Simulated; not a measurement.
# CH6Al2BF: what the fields show

```xyz
11

C    -0.6896    0.6953    0.5447
Al   -0.0851    1.8488   -1.1097
Al    1.1946    0.5865    0.9612
B    -0.4919   -0.7587    0.2826
F     1.7403    1.4361   -0.5408
H    -1.2003   -1.7383    0.3078
H     0.7441   -1.0820    0.0768
H    -1.6376    1.0772    0.9559
H    -0.3286    3.3990   -0.8400
H    -0.2220    1.1918   -2.5504
H     2.3372    0.3896    2.0230
```

Geometry: BLYP-D3(BJ)/def2-SVP.

The calculation used isolated molecule in a Gaussian basis; Kohn-Sham density functional theory, functional PBE0.

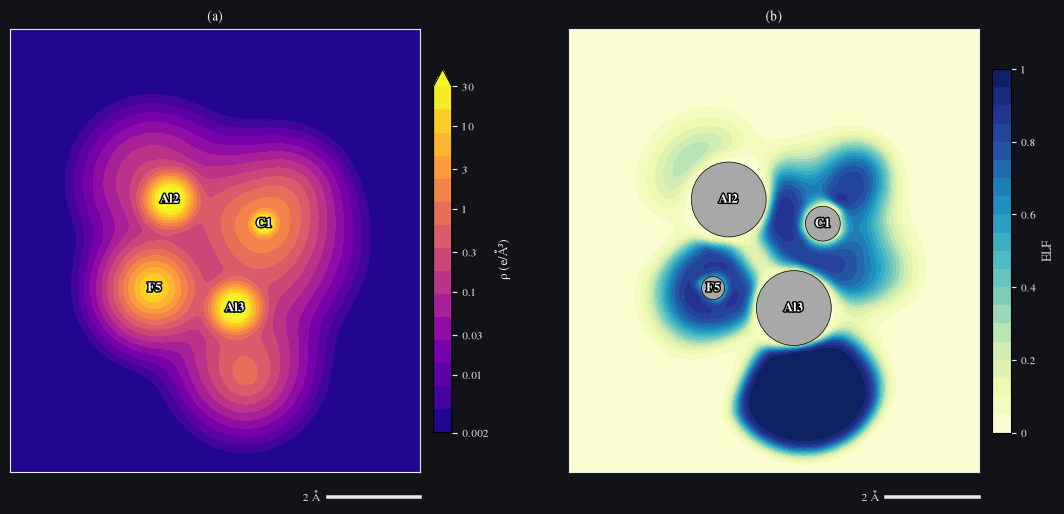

Figure 1. (a) electron density; (b) ELF on the plane of atoms Al2, C1 and Al3. Grey discs cover the atomic cores in the ELF map.

Question: Describe what can be read from this map.

Answer: The plane passes through C, Al and F nuclei. Al–F (1.81 Å): the density is about 0.6 e/Å³ at the midpoint; the ELF peaks at about 0.85 in the valence shell of F, 0.5 Å from its nucleus, and is about 0.35 at the midpoint. C–Al (1.93 Å): the density is about 0.66 e/Å³ at the midpoint; the ELF peaks at about 0.85 in the valence shell of C, 0.8 Å from its nucleus, and is about 0.70 at the midpoint. Al–F (1.96 Å): ρ is about 0.41 e/Å³ halfway; the ELF peaks at about 0.85 in the valence shell of F, 0.6 Å from its nucleus, and is about 0.35 at the midpoint. The ELF also peaks beside F5, away from the bonds: lone-pair regions.

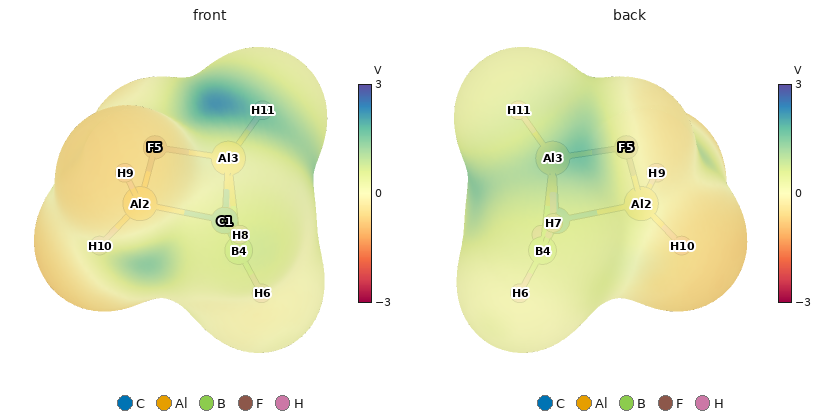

Figure 2. The molecular electrostatic potential painted on the density surface at 0.001 e/bohr³, seen from the front and from behind; red is negative and blue positive.

Question: Describe the electrostatic potential map.

Answer: The most negative region (about −0.7 V, or −16 kcal/mol for a unit charge) lies over H9 and H10, the most positive (about +2.2 V, or +51 kcal/mol for a unit charge) over Al3.

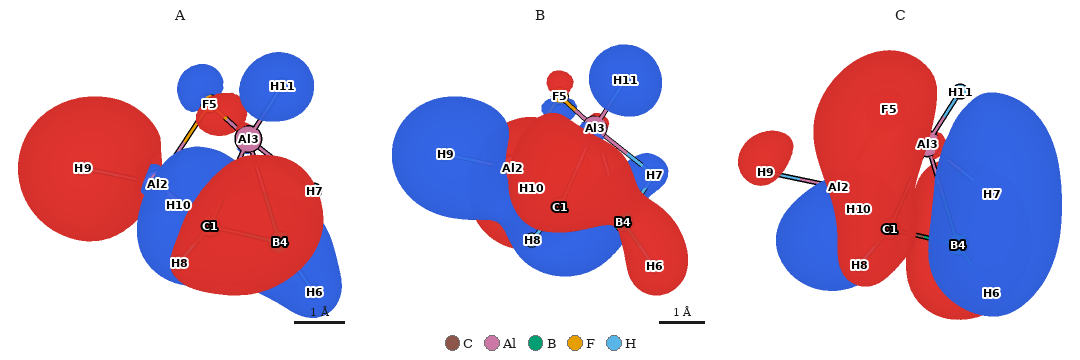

Figure 3. Three frontier orbitals at ±0.06 Å⁻³ᐟ² (blue and red are the two phases), in no order.

Question: Which picture is the HOMO−1, the HOMO and the LUMO?

Answer: A is the HOMO−1 (−8.25 eV). By Hirshfeld shares it lies mainly on C1 (about 30 %), Al2 (about 20 %), H9 (about 20 %) and B4 (about 15 %). B is the HOMO (−7.77 eV). It lies mainly on H10 (about 25 %), C1 (about 20 %), Al2 (about 20 %), H9 (about 15 %), Al3 (about 10 %) and B4 (about 10 %). C is the LUMO (−1.71 eV). It lies mainly on B4 (about 30 %), Al3 (about 25 %), Al2 (about 15 %) and C1 (about 10 %).

Question: What is the HOMO–LUMO gap?

Answer: 6.06 eV between the orbital energies.

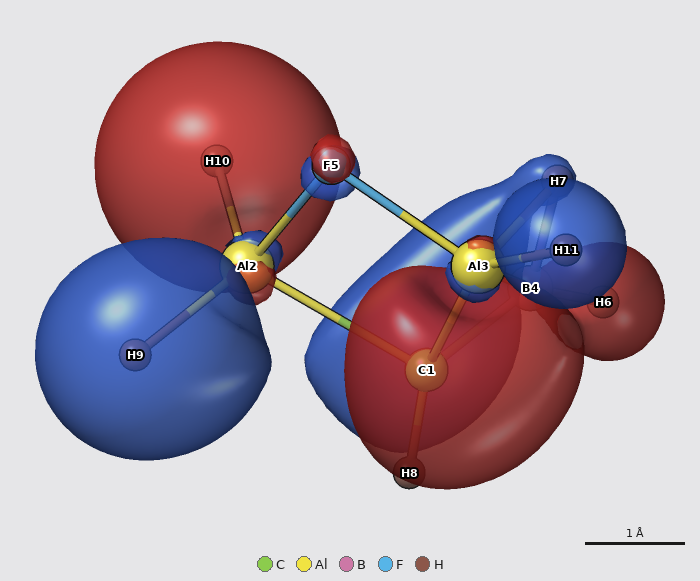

Figure 4. One frontier orbital at ±0.08 Å⁻³ᐟ² (blue and red are the two phases), seen from one side.

Question: Which orbital is it: HOMO or LUMO?

Answer: The HOMO, at −7.77 eV. Its weight (Hirshfeld) is mainly on H10 (about 25 %), C1 (about 20 %), Al2 (about 20 %), H9 (about 15 %), Al3 (about 10 %) and B4 (about 10 %).

The run behind this (11 atoms in its input) took 8.4 s on 2 threads of Arm Neoverse V2. Command: `dft run input.yaml --threads 2 --pin off --max-ram 4350MiB --events-out events.jsonl --progress --plain --runs-dir runs`. The host was shared with other jobs. The program was a development build.
